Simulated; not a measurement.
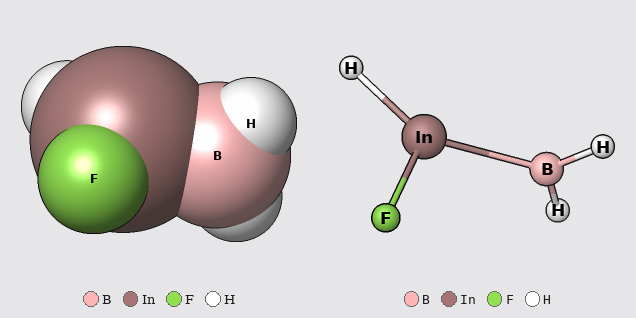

(Drawn from a calculation with the program.)

The same structure drawn twice, from different directions.

Give the formula.

Answer. BFH3In, 6 atoms: 1 boron, 1 fluorine, 3 hydrogen and 1 indium.

Name some functional groups or characteristic bonds that it holds.

Answer. Among them: B–H bond.

How many atoms are distinct by symmetry?

Answer. 5: 1 B, 1 In, 1 F, 2 H, 1 H.

Give a SMILES string for it.

Answer. [BH2][InH][F]

The PBE0-D4/def2-TZVP relaxation behind this (6 atoms in its input) took 19 s of wall time on 2 threads of Arm Neoverse V2. The host was shared, and the program was a development build.
